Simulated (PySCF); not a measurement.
C$_{4}$H$_{7}$O$_{2}$ (charge −1)

Input file:

```
{"job": {"kind": "sp", "xc": "wB97X", "basis": "ma-def2-TZVP", "d3": "d3bj", "grid": 2}, "charge": -1, "multiplicity": 1}
C     -1.552155    -0.336097    -0.085459
C     -0.251298     0.418579    -0.306016
C      0.858941     0.239119     0.723044
C      1.870218     0.066920    -0.451648
O      2.701279    -0.873085    -0.496850
O      0.497002    -0.067295    -1.379850
H     -1.340473    -1.408616     0.055254
H     -2.215802    -0.234058    -0.960929
H     -2.090619     0.038941     0.803770
H     -0.509285     1.503177    -0.426269
H      1.058648     1.062015     1.433345
H      0.778393    -0.716095     1.267720
H      2.216151     1.087077    -0.805255
```

Launched as:

```sh
OMP_NUM_THREADS=1 python redox_run.py task.json out
```

Geometry: PBE0-D3(BJ)/ma-def2-SVP.

These are results of PySCF, DFT single point, gas phase, functional wB97X, not measurements.

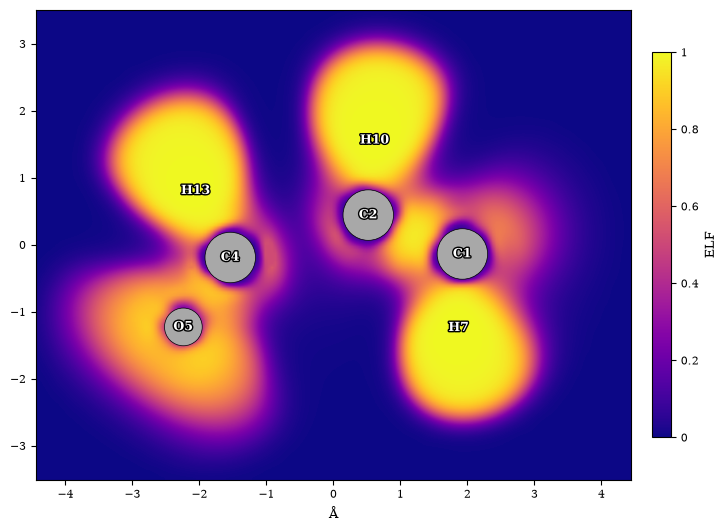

Figure 1. ELF on the plane of atoms C2, C1 and H7. Grey discs cover the atomic cores.

> Describe what can be read from this map.

The plane passes through C, O and H nuclei.
C–O (1.26 Å): the ELF peaks at about 0.85 between the atoms, as expected for a polar covalent bond.
C–C (1.52 Å): the ELF peaks at about 0.95 between the atoms, as expected for localised, covalent bonding.
C–H (1.10 Å): the ELF climbs to about 1 towards the hydrogen, as it does in any bond to H (a covalent bond by its length).
The ELF also peaks beside O5, away from the bonds: lone-pair regions.

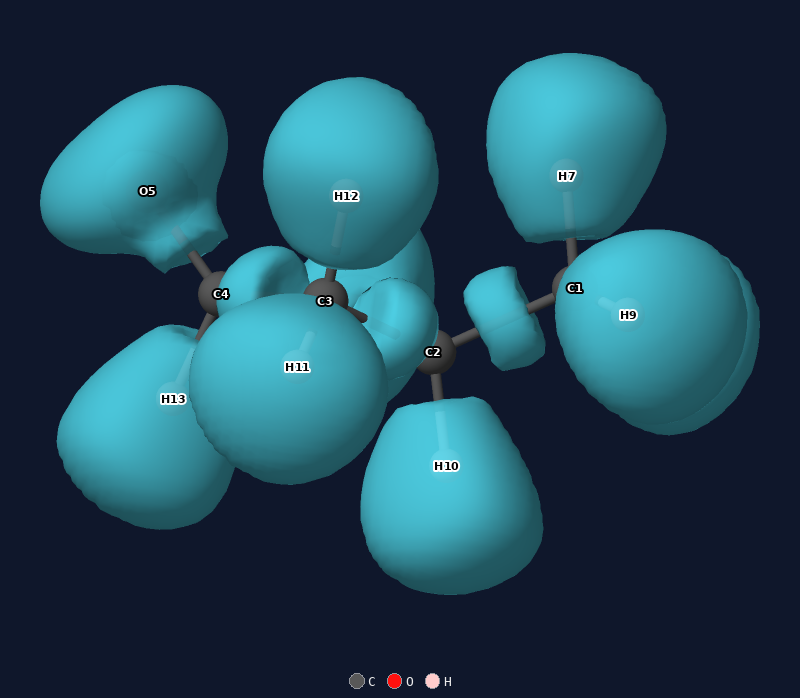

Figure 2. Isosurface of the electron localisation function at 0.75 (cyan), seen from one side. Core shells and regions of very low density are left out.

> Where are the electrons localised?

At this value the surface marks out three regions between bonded C–C atoms (shared pairs), seven regions around hydrogen nuclei and two regions on O in which the atom's valence shell and bonds are merged.

Timing: the PySCF run behind this (13 atoms in its input) took 15 s of wall time on one thread of Arm Neoverse V2, with a peak memory of 1 GiB. The host was shared with other jobs, which can slow a run.
